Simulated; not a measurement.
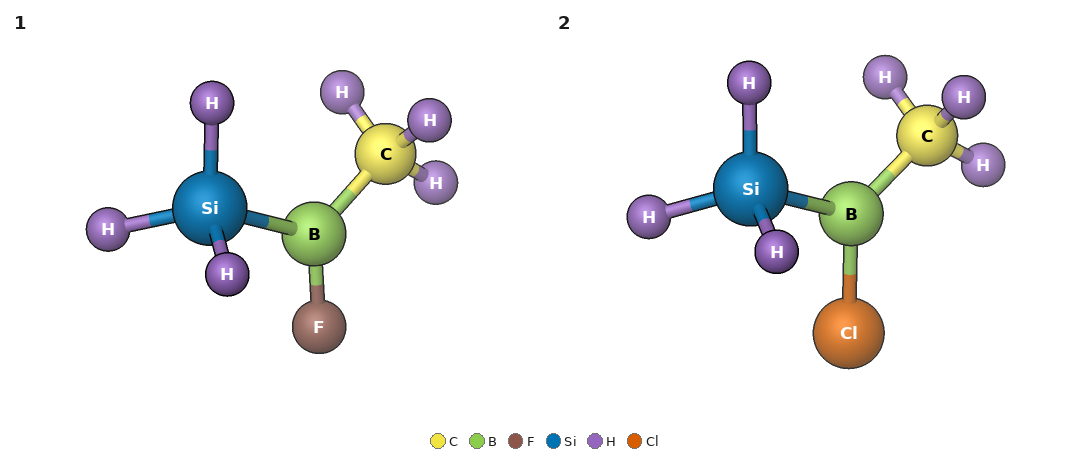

2 molecules with one skeleton, seen from the same side and at one scale. Charge 0, singlet. Computed geometries: PBE0-D4/def2-TZVP optimisations, one conformation each. Properties computed with an electronic-structure code.

One atom differs, called X below: F in panel 1, Cl in panel 2. Their formulas are CH6BFSi (`CB(F)[SiH3]`), CH6BClSi (`CB([SiH3])Cl`).

In which is the length of X–B larger (PBE0-D4/def2-TZVP)?

In panel 2 (X = Cl).

In which is the HOMO–LUMO gap larger (ωB97M-V/def2-SVP)?

In panel 1 (X = F).

Give the values. With PBE0-D4/def2-TZVP: length of X–B (Å), angle C–B–X (°), dipole moment (D), harmonic zero-point energy (kJ/mol). With ωB97M-V/def2-SVP: HOMO energy (Kohn–Sham orbital) (eV), HOMO–LUMO gap (eV).

```csv
quantity,1 (F),2 (Cl),2 − 1
length of X–B (Å),1.332,1.759,+0.427
angle C–B–X (°),118.9,119.5,+0.6
HOMO energy (Kohn–Sham orbital) (eV),−10.06,−9.88,+0.18
HOMO–LUMO gap (eV),11.05,10.31,−0.74
dipole moment (D),1.36,1.35,−0.01
harmonic zero-point energy (kJ/mol),175.9,172.7,−3.2
```

Wall time of the runs with 10 atoms in the input: wB97M-V/def2-SVP single point (2 runs), 6 to 9.5 s each; PBE0-D4/def2-TZVP relaxation (2 runs), 29 s to 4.2 min each; PBE0-D4/def2-TZVP vibrational analysis (2 runs), 2.4 to 7.9 min each. They ran on 2 threads (processor not recorded). Each time covers all that its run computed. The program was a development build.
